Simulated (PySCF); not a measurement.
# SVWN5/SBKJC (core potential) run of [PH2]− (phosphanide)

What is the vertical ionisation energy of [PH2]− (phosphanide) at SVWN5/SBKJC (core potential)? 

The calculation is run with PySCF 2.14.0.

**1. The molecule**

[PH2]− has 3 atoms, charge -1, and is taken as a singlet. SMILES: `[PH2-]`. Geometry: relaxed at GFN2-xTB.

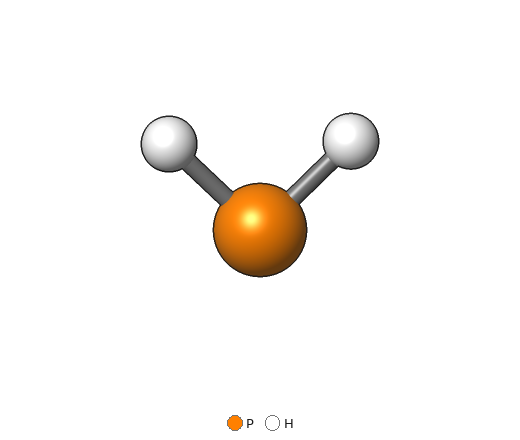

The structure, seen from a chosen angle (phosphorus orange, hydrogen white).

**2. A single-point energy at SVWN5/SBKJC (core potential)**

Input file run.py:

```python
from pyscf import gto, dft

mol = gto.M(
    atom='''
P      0.498920    -0.293580     0.245050
H      0.105590     0.990220     0.165130
H     -0.604500    -0.696650    -0.410180
''',
    charge=-1,
    verbose=3,
    spin=0,
    basis='sbkjc',
    max_memory=1860,
    ecp={'P': 'sbkjc'},
)

mf = dft.RKS(mol)
mf.xc = 'svwn'
mf.grids.level = 5
mf.conv_tol = 1e-10
mf.kernel()
if not mf.converged:
    mf = mf.newton().run(mf.mo_coeff, mf.mo_occ)

e_tot = mf.e_tot
print('Final energy', e_tot)
```

On the command line:

```console
$ OMP_NUM_THREADS=1 python run.py
```

Standard output:

```text
converged SCF energy = -7.6030041591162
Final energy -7.603004159116196
```

It took 0.97 s on 1 thread of Intel Xeon Platinum 8488C (Sapphire Rapids), shared host; peak memory 0.13 GiB.

**3. Doublet neutral PH2 at the same level**

Input file run.py:

```python
from pyscf import gto, dft

mol = gto.Mole()
mol.atom = '''
P      0.942822    -0.554786     0.463077
H      0.199536     1.871245     0.312050
H     -1.142339    -1.316478    -0.775128
'''
mol.ecp = {'P': 'sbkjc'}
mol.unit = 'bohr'
mol.max_memory = 1860
mol.verbose = 4
mol.spin = 1
mol.basis = 'sbkjc'
mol.build()

mf = dft.UKS(mol, xc='svwn')
mf.grids.level = 5
mf.conv_tol = 1e-10
mf.kernel()
if not mf.converged:
    mf = mf.newton().run(mf.mo_coeff, mf.mo_occ)

e_final = mf.e_tot
print(f'total energy: {e_final:.8f} hartree')
```

On the command line:

```console
$ OMP_NUM_THREADS=1 python run.py
```

Standard output:

```text
PySCF version 2.14.0

[INPUT] num. atoms = 3
[INPUT] num. electrons = 7
[INPUT] charge = 0
[INPUT] spin (= nelec alpha-beta = 2S) = 1
[INPUT] symmetry False subgroup None
[INPUT] Mole.unit = bohr
[INPUT] Symbol           X                Y                Z      unit          X                Y                Z       unit  Magmom
[INPUT]  1 P      0.498919916354  -0.293580108137   0.245049795301 AA    0.942822000000  -0.554786000000   0.463077000000 Bohr   0.0
[INPUT]  2 H      0.105589903958   0.990220210048   0.165129748668 AA    0.199536000000   1.871245000000   0.312050000000 Bohr   0.0
[INPUT]  3 H     -0.604499765945  -0.696650156278  -0.410180073146 AA   -1.142339000000  -1.316478000000  -0.775128000000 Bohr   0.0

nuclear repulsion = 4.20994768529357
number of shells = 8
number of NR pGTOs = 22
number of NR cGTOs = 12
basis = sbkjc
ecp = {'P': 'sbkjc'}

[... 69 lines left out ...]
converged SCF energy = -7.56388725392021  <S^2> = 0.75111251  2S+1 = 2.0011122
total energy: -7.56388725 hartree
```

Run time: 1.1 s. Hardware: 1 thread of Intel Xeon Platinum 8488C (Sapphire Rapids), shared host; peak memory 0.13 GiB.

**4. Summary of results**

At SVWN5/SBKJC (core potential):

| quantity | value |
| --- | --- |
| singlet [PH2]−: total energy | -7.60300 Eh |
| singlet [PH2]−: HOMO energy | 2.45 eV |
| singlet [PH2]−: LUMO energy | 7.29 eV |
| singlet [PH2]−: HOMO–LUMO gap (to an unbound level, set by the basis) | 4.84 eV |
| doublet neutral PH2: total energy | -7.56389 Eh |
| doublet neutral PH2: dipole moment | 2.00 D |
| doublet neutral PH2: HOMO energy (highest over α and β) | -5.97 eV |
| doublet neutral PH2: LUMO energy (lowest over α and β) | -4.60 eV |
| doublet neutral PH2: ⟨S²⟩ | 0.751 |
| vertical ionisation energy (to the doublet neutral) | 1.064 eV |

What this shows: The vertical ionisation energy comes to 1.06 eV (25 kcal/mol). The negative HOMO energy of the first species, -2.45 eV, lies 3.51 eV below that difference. Mulliken charges (singlet [PH2]−) run from -0.89 on P1 to -0.05 on H2; they depend strongly on the basis. The HOMO (singlet [PH2]−) lies at positive energy, 2.45 eV, as semi-local functionals often give for anions; only total energies tell whether the electron is bound.
